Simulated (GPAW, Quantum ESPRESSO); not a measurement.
**C K ELNES/XANES of Mn3GeC (Pm-3m) from DFT**

Aim: the C K edge of Mn3GeC (Pm-3m) by two routes, a Lanczos recursion (XSpectra) and a sum over empty bands (GPAW), to see which features are robust.

Calculated with Quantum ESPRESSO 7.5; core-hole supercells, plane-wave PAW LDA (first program; GPAW 26.7.0 follows as the second).

**1. The starting structure**

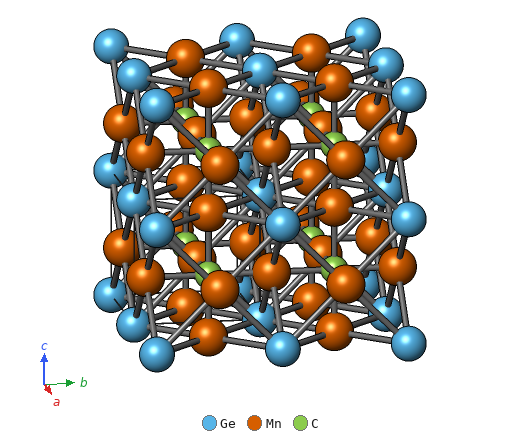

The cell as given, slightly off an axis (germanium blue, manganese orange, carbon green). 2×2×2 cells are drawn. Some periodic images of atoms are drawn too.

**2. The field without a hole (Quantum ESPRESSO)**

The ground state comes first: it tells whether the system has a gap, which decides how the excited electron is treated.

The PAW data sets are made with ld1.x, with reconstruction data.

Contents of scf.in:

```
&control
   calculation='scf', prefix='x', pseudo_dir='../pp', outdir='tmp', tprnfor=.true.
/
&system
   ibrav=0, nat=5, ntyp=3, nbnd=39
   ecutwfc=57, ecutrho=560
   occupations='smearing', smearing='mv', degauss=0.015
   nspin=2
   starting_magnetization(2)=0.40
/
&electrons
   conv_thr=5.0e-08, electron_maxstep=120
   mixing_beta=0.3, mixing_mode='local-TF'
/
ATOMIC_SPECIES
Ge 1.0 Ge.lda-n-kjpaw.UPF
Mn 1.0 Mn.lda-spn-kjpaw.UPF
C3 1.0 C.lda-n-kjpaw.UPF
CELL_PARAMETERS angstrom
  3.79336200 0.00000000 0.00000000
  0.00000000 3.79336200 0.00000000
  0.00000000 0.00000000 3.79336200
ATOMIC_POSITIONS crystal
Ge   0.00000000 0.00000000 0.00000000
Mn   0.50000000 0.50000000 0.00000000
Mn   0.00000000 0.50000000 0.50000000
Mn   0.50000000 0.00000000 0.50000000
C3   0.50000000 0.50000000 0.50000000
K_POINTS automatic
7 7 7 0 0 0
```

On the command line:

```
$ OMP_NUM_THREADS=1 mpirun --oversubscribe --bind-to none -np 4 pw.x -nk 4 -in scf.in > scf.out
```

The program printed:

```text
     [... banner and references ...]
using ibrav=0 with symmetry is DISCOURAGED, use correct ibrav instead

     G-vector sticks info
     --------------------

     Using Slab Decomposition

     bravais-lattice index     =            0
     lattice parameter (alat)  =       7.1684  a.u.
     unit-cell volume          =     368.3575 (a.u.)^3
     number of atoms/cell      =            5
     number of atomic types    =            3
     number of electrons       =        53.00
     number of Kohn-Sham states=           39
     kinetic-energy cutoff     =      57.0000  Ry
     charge density cutoff     =     560.0000  Ry
     scf convergence threshold =      5.0E-08
     mixing beta               =       0.3000
     number of iterations used =            8  local-TF  mixing
     Exchange-correlation= SLA  PZ   NOGX NOGC
                           (   1   1   0   0   0   0   0)

     celldm(1)=   7.168415  celldm(2)=   0.000000  celldm(3)=   0.000000
     celldm(4)=   0.000000  celldm(5)=   0.000000  celldm(6)=   0.000000

     crystal axes: (cart. coord. in units of alat)
               a(1) = (   1.000000   0.000000   0.000000 )
               a(2) = (   0.000000   1.000000   0.000000 )
               a(3) = (   0.000000   0.000000   1.000000 )

     reciprocal axes: (cart. coord. in units 2 pi/alat)
               b(1) = (  1.000000  0.000000  0.000000 )
               b(2) = (  0.000000  1.000000  0.000000 )
               b(3) = (  0.000000  0.000000  1.000000 )

     PseudoPot. #1 for Ge:     Pseudo is Projector augmented-wave + core cor, Zval =  4.0

     PseudoPot. #2 for Mn:     Pseudo is Projector augmented-wave + core cor, Zval = 15.0

     ../pp/C.lda-n-kjpaw.UPF
     Pseudo is Projector augmented-wave + core cor, Zval =  4.0
     Shape of augmentation charge: PSQ
     Using radial grid of 1073 points,  4 beta functions with:
                l(1) =   0
                l(2) =   0
                l(3) =   1
                l(4) =   1
     Q(r) pseudized with 0 coefficients

     atomic species   valence    mass     pseudopotential
     Ge                4.00     1.00000     Ge( 1.00)
     Mn               15.00     1.00000     Mn( 1.00)
     C3                4.00     1.00000     C ( 1.00)

     Starting magnetic structure
     atomic species   magnetization
     Ge              0.000
     Mn              0.400
     C3              0.000

     48 Sym. Ops., with inversion, found

   Cartesian axes

     site n.     atom                  positions (alat units)
         1        Ge     tau(   1) = (   0.0000000   0.0000000   0.0000000  )
         2        Mn     tau(   2) = (   0.5000000   0.5000000   0.0000000  )
         3        Mn     tau(   3) = (   0.0000000   0.5000000   0.5000000  )
         4        Mn     tau(   4) = (   0.5000000   0.0000000   0.5000000  )
         5        C3     tau(   5) = (   0.5000000   0.5000000   0.5000000  )

     number of k points=    20  Marzari-Vanderbilt smearing, width (Ry)=  0.0150
                       cart. coord. in units 2pi/alat
        k(    1) = (   0.0000000   0.0000000   0.0000000), wk =   0.0029155
        k(    2) = (   0.0000000   0.0000000   0.1428571), wk =   0.0174927
        k(    3) = (   0.0000000   0.0000000   0.2857143), wk =   0.0174927
        k(    4) = (   0.0000000   0.0000000   0.4285714), wk =   0.0174927
        k(    5) = (   0.0000000   0.1428571   0.1428571), wk =   0.0349854
[...]
k(   18) = (   0.2857143   0.2857143   0.4285714), wk =   0.0699708
        k(   19) = (   0.2857143   0.4285714   0.4285714), wk =   0.0699708
        k(   20) = (   0.4285714   0.4285714   0.4285714), wk =   0.0233236

     Dense  grid:    82201 G-vectors     FFT dimensions: (  54,  54,  54)

     Smooth grid:    21367 G-vectors     FFT dimensions: (  36,  36,  36)

     Generating pointlists ...
[...]
Davidson diagonalization with overlap
     ethr =  1.59E-08,  avg # of iterations =  4.5

     total energy              =   -1022.66911554 Ry
     estimated scf accuracy    <       0.00000159 Ry

     total magnetization       =     2.80 Bohr mag/cell
     absolute magnetization    =     3.15 Bohr mag/cell

     iteration # 13     ecut=    57.00 Ry     beta= 0.30
     Davidson diagonalization with overlap
     ethr =  3.01E-09,  avg # of iterations =  2.7

     total energy              =   -1022.66911642 Ry
     estimated scf accuracy    <       0.00000035 Ry

     total magnetization       =     2.80 Bohr mag/cell
     absolute magnetization    =     3.14 Bohr mag/cell

     iteration # 14     ecut=    57.00 Ry     beta= 0.30
     Davidson diagonalization with overlap
     ethr =  6.54E-10,  avg # of iterations =  4.1

     Magnetic moment per site  (integrated on atomic sphere of radius R)
     atom   1 (R=0.292)  charge=  2.3881  magn= -0.0658
     atom   2 (R=0.206)  charge= 11.8859  magn=  0.8448
     atom   3 (R=0.206)  charge= 11.8859  magn=  0.8448
     atom   4 (R=0.206)  charge= 11.8859  magn=  0.8448
     atom   5 (R=0.206)  charge=  3.0093  magn= -0.0742

     End of self-consistent calculation

 ------ SPIN UP ------------

          k = 0.0000 0.0000 0.0000 (  2721 PWs)   bands (ev):

   -63.0473 -62.9817 -62.9817 -32.3134 -32.3134 -32.3134 -32.1148 -32.1148
   -32.1148 -32.0466 -32.0466 -32.0466   2.1566   5.7158  12.5325  12.5325
    12.5325  12.5579  12.5579  12.5579  12.7123  12.7123  15.0326  15.0326
    15.0326  15.5197  15.5197  16.6316  16.7234  16.7234  16.7234  17.4626
    17.4626  17.4626  18.2708  22.6612  22.6612  25.4732  28.3191

          k = 0.0000 0.0000 0.1429 (  2669 PWs)   bands (ev):

   -63.0444 -62.9845 -62.9815 -32.3063 -32.3063 -32.3012 -32.1169 -32.1169
[...]
17.8210  17.8210  19.0956  22.6598  23.2659  25.8397  27.1767

          k = 0.0000 0.0000 0.2857 (  2693 PWs)   bands (ev):

[...]
18.5607  18.5607  19.8154  22.6579  24.7854  25.5842  26.0567

          k = 0.0000 0.0000 0.4286 (  2686 PWs)   bands (ev):

[...]
19.1777  19.1777  20.1089  22.6594  24.5303  25.2142  25.8080

          k = 0.0000 0.1429 0.1429 (  2682 PWs)   bands (ev):

[...]
18.1265  18.6533  19.5276  22.9871  23.5524  25.5567  26.1675

[...]
------ SPIN DOWN ----------

[...]
k = 0.2857 0.2857 0.4286 (  2674 PWs)   bands (ev):

[...]
19.4905  20.2203  21.2228  24.0235  24.8512  25.1235  26.6799

          k = 0.2857 0.4286 0.4286 (  2666 PWs)   bands (ev):

[...]
19.4160  20.1488  20.3900  24.6737  25.5562  25.8378  26.8971

          k = 0.4286 0.4286 0.4286 (  2665 PWs)   bands (ev):

[...]
-31.1513 -30.9387 -30.9387 -30.9371   5.3617   7.0294   9.1384   9.1384
     9.2025  12.4694  12.5852  12.5852  14.8689  14.8689  14.9672  15.0145
    15.0145  15.1320  16.6700  16.6700  17.3608  17.3608  17.3648  17.7143
    19.7000  19.7000  19.8096  26.0458  26.5776  26.5776  29.0518

     the Fermi energy is    15.9246 ev

!    total energy              =   -1022.66911655 Ry
     total all-electron energy =    -11206.954978 Ry
     estimated scf accuracy    <       0.00000003 Ry
     smearing contrib. (-TS)   =       0.00137486 Ry
     internal energy E=F+TS    =   -1022.67049141 Ry

     The total energy is F=E-TS. E is the sum of the following terms:
     one-electron contribution =    -329.56939674 Ry
     hartree contribution      =     195.48502537 Ry
     xc contribution           =     -85.00535724 Ry
     ewald contribution        =    -427.19047401 Ry
     one-center paw contrib.   =    -376.39028880 Ry

     total magnetization       =     2.80 Bohr mag/cell
     absolute magnetization    =     3.14 Bohr mag/cell

     convergence has been achieved in  14 iterations

     Forces acting on atoms (cartesian axes, Ry/au):

     atom    1 type  1   force =     0.00000000    0.00000000    0.00000000
     atom    2 type  2   force =     0.00000000    0.00000000    0.00000000
     atom    3 type  2   force =     0.00000000    0.00000000    0.00000000
     atom    4 type  2   force =     0.00000000    0.00000000    0.00000000
     atom    5 type  3   force =     0.00000000    0.00000000    0.00000000

     Total force =     0.000000     Total SCF correction =     0.000000

     XML data file, charge density, pseudopotentials, collected wavefunctions

=------------------------------------------------------------------------------=
   JOB DONE.
=------------------------------------------------------------------------------=
```

Wall time 24 s (4 MPI ranks of Arm Neoverse V2, shared host); peak memory 0.19 GiB.

Absorbing atoms carry a label of their own (element plus a letter or digit), as the spectrum program needs them as separate species.

The mesh shows no gap, so the system is treated as a metal and the core electron is put at the Fermi level (neutral cell).

Site moments (μB): -0.07, 0.84, 0.84, 0.84, -0.07.

**3. Spectrum without a core hole, C atom 5 (Quantum ESPRESSO)**

Without a hole the spectrum is the empty density of states of the right symmetry on the absorber, weighted by matrix elements. It needs only the small cell and serves as the baseline.

The absorber has 6 Mn at 1.90 Å (octahedral, site symmetry m-3m).

Contents of xspectra.in:

```
&input_xspectra
   calculation='xanes_dipole', edge='K'
   prefix='x', outdir='tmp', xiabs=3, xe0=15.9246
   xonly_plot=.false., x_save_file='xanes.sav'
   xniter=3000, xcheck_conv=20, xerror=0.005
   xcoordcrys=.false., xepsilon(1)=1, xepsilon(2)=0, xepsilon(3)=0
/
&plot
   xnepoint=413, xemin=-10, xemax=45, terminator=.true., cut_occ_states=.true.
   xgamma=0.4
/
&pseudos
   filecore='../C.wfc'
/
&cut_occ
   cut_desmooth=0.1, cut_stepl=0.05, cut_stepu=0.05, cut_ierror=1e-5
/
8 8 8 0 0 0
```

On the command line:

```
$ OMP_NUM_THREADS=1 mpirun --oversubscribe --bind-to none -np 4 xspectra.x -nk 4 -in xspectra.in > xspectra.out
```

The program printed:

```text
     [... banner and references ...]
Reading input_file

     calculation: xanes_dipole

     xepsilon  [cartesian coordinates]:   1.000000   0.000000   0.000000

     xonly_plot: FALSE
        => complete calculation: Lanczos + spectrum plot

     filecore (core-wavefunction file): ../C.wfc

     main plot parameters:
        cut_occ_states: TRUE
        gamma_mode:  constant
        -> using xgamma [eV]:  0.40
        xemin [eV]: -10.00
        xemax [eV]:  45.00
        xnepoint:  413
        xe0 [eV]:  15.924600 (energy zero read in input file)

[...]
Results of STEP 1 successfully written in x_save_file
     x_save_file name:
     ->  xanes.sav
     x_save_file version:  2

     ... End STEP 1 ...

     ... Begin STEP 2 ...

     The spectrum is calculated using the following parameters:
        xe0 [eV]:   15.9246
        the occupied states are elimintate from the spectrum
        xemin [eV]: -10.00
        xemax [eV]:  45.00
        xnepoint:  413
        constant broadening parameter [eV]:    0.400
        Core level energy [eV]:  -284.2
         (from electron binding energy of neutral atoms in X-ray data booklet)

     Cross-section successfully written in xanes.dat

     ... End STEP 2 ...

                                END JOB XSpectra
```

Run time: 1.8 min. Hardware: 4 MPI ranks; peak memory 0.15 GiB; 7.4 min of CPU time.

The C K spectrum, C atom 5, no core hole (energy from the energy zero of the input (xe0, at the border of filled and empty states); intensity scaled to a mean of 1 over the first 20 eV; the points at xe0, where the cut of filled states can leave a spike, are interpolated):

| E (eV) | intensity |
| --- | --- |
| -2.0 | 0.05 |
| -0.5 | 0.12 |
| 1.0 | 0.75 |
| 2.5 | 1.51 |
| 4.0 | 1.33 |
| 5.5 | 0.98 |
| 7.0 | 0.63 |
| 8.5 | 1.49 |
| 10.0 | 1.24 |
| 11.5 | 0.72 |
| 13.0 | 0.68 |
| 14.5 | 1.06 |
| 16.0 | 1.23 |
| 17.5 | 1.30 |
| 19.0 | 0.65 |
| 20.5 | 0.33 |
| 22.0 | 0.69 |
| 23.5 | 1.06 |
| 25.0 | 0.71 |
| 26.5 | 0.49 |
| 28.0 | 0.57 |
| 29.5 | 0.55 |
| 31.0 | 0.53 |

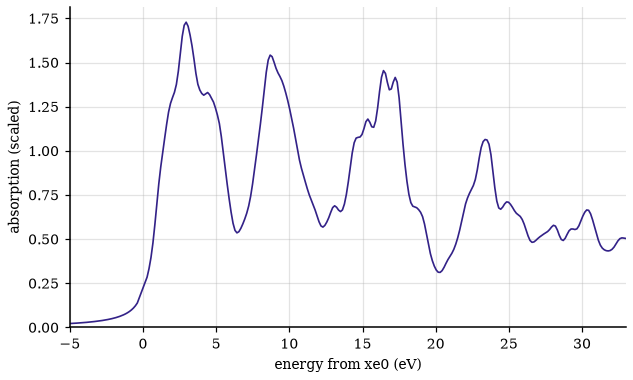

The C K edge, C atom 5, no core hole: main maxima at 2.9, 8.7 and 16.4 eV.

Main maxima below 24 eV (height): 2.9 eV (1.73), 8.7 eV (1.54), 15.4 eV (1.18), 16.4 eV (1.45), 17.2 eV (1.42) and 23.4 eV (1.06). A K edge sees empty p states; the first features are C p mixed into the empty d states of the Mn neighbours, and the broad ones above probably into the cations' higher empty bands.

**4. Another broadening**

The final state's lifetime shortens with energy, so measured features broaden above the edge; the saved Lanczos coefficients are redrawn with a width that grows.

Contents of xspectra_plot.in:

```
&input_xspectra
   calculation='xanes_dipole', edge='K'
   prefix='x', outdir='tmp', xiabs=3, xe0=15.9246
   xonly_plot=.true., x_save_file='xanes.sav'
   xniter=3000, xcheck_conv=20, xerror=0.005
   xcoordcrys=.false., xepsilon(1)=1, xepsilon(2)=0, xepsilon(3)=0
/
&plot
   xnepoint=413, xemin=-10, xemax=45, terminator=.true., cut_occ_states=.true.
   gamma_mode='variable', gamma_energy(1)=4, gamma_energy(2)=25, gamma_value(1)=0.3, gamma_value(2)=2.5
/
&pseudos
   filecore='../C.wfc'
/
&cut_occ
   cut_desmooth=0.1, cut_stepl=0.05, cut_stepu=0.05, cut_ierror=1e-5
/
8 8 8 0 0 0
```

On the command line:

```
$ OMP_NUM_THREADS=1 xspectra.x -in xspectra_plot.in > xspectra_plot.out
```

The program printed:

```text
     [... banner and references ...]
Reading input_file
     -------------------------------------------------------------------------

     calculation: xanes_dipole

     xonly_plot: TRUE
        => only the spectrum plot

     main plot parameters:
        cut_occ_states: TRUE
        gamma_mode:  variable
        -> first, constant up to point ( 4.00, 0.30) [eV]
        -> then, linear up to point (25.00, 2.50) [eV]
        -> finally, constant up to xemax
        xemin [eV]: -10.00
        xemax [eV]:  45.00
        xnepoint:  413
[...]
xemin [eV]: -10.00
        xemax [eV]:  45.00
        xnepoint:  413
        energy-dependent broadening parameter:
         -> first, constant up to point ( 4.00, 0.30) [eV]
         -> then, linear up to point (25.00, 2.50) [eV]
         -> finally, constant up to xemax
        Core level energy [eV]:  -284.2
         (from electron binding energy of neutral atoms in X-ray data booklet)

     Cross-section successfully written in xanes.dat

     -------------------------------------------------------------------------
                                END JOB XSpectra
     -------------------------------------------------------------------------
[key lines of the parts left out:]
Fermi level [eV]:  16.2881
```

Elapsed: 9.5 s, on 1 MPI rank; peak memory 0.11 GiB.

With a Lorentzian half width 0.3 eV up to 4 eV, rising linearly to 2.5 eV at 25 eV, the maxima are 2.9 eV (1.89), 4.4 eV (1.38), 8.8 eV (1.33), 16.3 eV (1.06) and 23.2 eV (0.71).

**5. Reference energy of the supercell (Quantum ESPRESSO)**

The photon energy needs a difference of total energies, so the cell and mesh of the coming hole run are first run without a hole.

Contents of scf.in:

```
&control
   calculation='scf', prefix='x', pseudo_dir='../pp', outdir='tmp', tprnfor=.true.
/
&system
   ibrav=0, nat=10, ntyp=3, nbnd=77
   ecutwfc=57, ecutrho=560
   occupations='smearing', smearing='mv', degauss=0.015
   nspin=2
   starting_magnetization(2)=0.40
/
&electrons
   conv_thr=1.0e-07, electron_maxstep=120
   mixing_beta=0.3, mixing_mode='local-TF'
/
ATOMIC_SPECIES
Ge 1.0 Ge.lda-n-kjpaw.UPF
Mn 1.0 Mn.lda-spn-kjpaw.UPF
C 1.0 C.lda-n-kjpaw.UPF
CELL_PARAMETERS angstrom
  3.79336200 0.00000000 3.79336200
  0.00000000 3.79336200 3.79336200
  0.00000000 -3.79336200 3.79336200
ATOMIC_POSITIONS crystal
Ge   0.00000000 0.00000000 0.00000000
Ge   0.00000000 0.50000000 0.50000000
Mn   0.50000000 0.00000000 0.50000000
Mn   0.50000000 0.50000000 0.00000000
Mn   0.00000000 0.50000000 0.00000000
Mn   0.00000000 0.00000000 0.50000000
Mn   0.50000000 0.00000000 0.00000000
Mn   0.50000000 0.50000000 0.50000000
C    0.50000000 0.25000000 0.75000000
C    0.50000000 0.75000000 0.25000000
K_POINTS automatic
7 7 7 0 0 0
```

On the command line:

```
$ OMP_NUM_THREADS=1 mpirun --oversubscribe --bind-to none -np 4 pw.x -nk 4 -in scf.in > scf.out
```

The program printed:

```text
     [... banner and references ...]
[banner, memory and clock lines left out]
Found identity + (  0.0000 -0.5000 -0.5000) symmetry
     This is a supercell, fractional translations are disabled
     using ibrav=0 with symmetry is DISCOURAGED, use correct ibrav instead

     G-vector sticks info

     bravais-lattice index     =            0
     lattice parameter (alat)  =      10.1377  a.u.
[...]
atom    2 type  1   force =     0.00000000   -0.00000000   -0.00000000
     atom    3 type  2   force =    -0.00000000   -0.00000000    0.00000000
[...]
atom    9 type  3   force =    -0.00000000   -0.00000000    0.00000000
     atom   10 type  3   force =     0.00000000    0.00000000   -0.00000000

     Total force =     0.000000     Total SCF correction =     0.000000

     XML data file, charge density, pseudopotentials, collected wavefunctions
[key lines of the parts left out:]
!    total energy              =   -2045.33820036 Ry
total magnetization       =     5.64 Bohr mag/cell
the Fermi energy is    15.9333 ev
convergence has been achieved in  14 iterations
```

Wall time 2.1 min (4 MPI ranks); peak memory 0.39 GiB.

Reference energy: -304956.780 eV with the cores included.

(Continued in part 2 of 4.)

[Banner, clock and machine lines of the logs are left out without a mark of their own.]

[Logs are printed without paths, hosts, clocks, repeated set-up lines and the standing remarks that a program may print on its own settings, such as how far it seeks lower states.]

[Hosts, paths, dates, database ids (printed as entryN), source tags and the programs' standing remarks are cut or masked in the printed files.]

[Lists of maxima count a maximum above −3 eV only where it reaches 4 % of the highest in the window and stands out from its surroundings by 2 % of it (1.5 % where it reaches 55 %); shoulders and weaker maxima are passed over, and of the rest the first, up to two pre-edge ones and the few strongest are named.]
